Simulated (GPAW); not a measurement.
# Transmission: Al chain with one Cl atom in line

The transmission of an Al chain with one Cl atom in line, at zero bias (PBE in GPAW, DZP basis). The grey steps count the channels that the perfect lead has open at each energy, the most that could pass. The atoms stand where they were built, without relaxation. Both spins are treated alike.

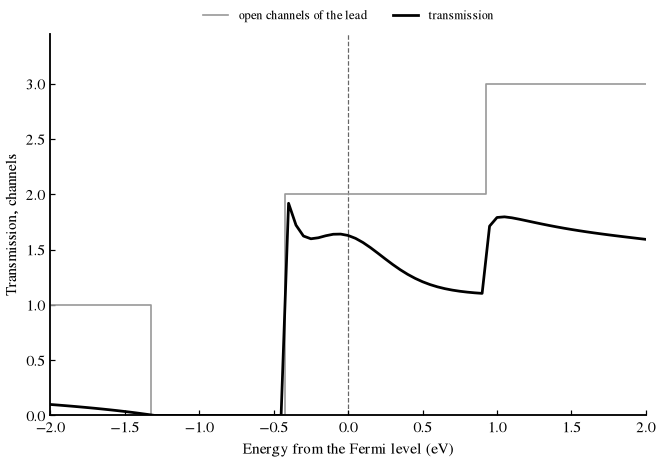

At the Fermi level the lead offers two channels for each spin, of which 1.63 get through. That makes a conductance of 1.63 G₀ (G₀ = 2e²/h). The leads are straight, evenly spaced chains, which a free chain of such atoms needn't be.

Values given without a source come from calculations.

Cost of the run (GPAW, transmission, PBE, LCAO, Al12Cl, 13 atoms, k-mesh 1×1×3, basis dzp, transverse mesh 1×1): 39 s of wall time on 2 threads of Arm Neoverse V2, shared host.
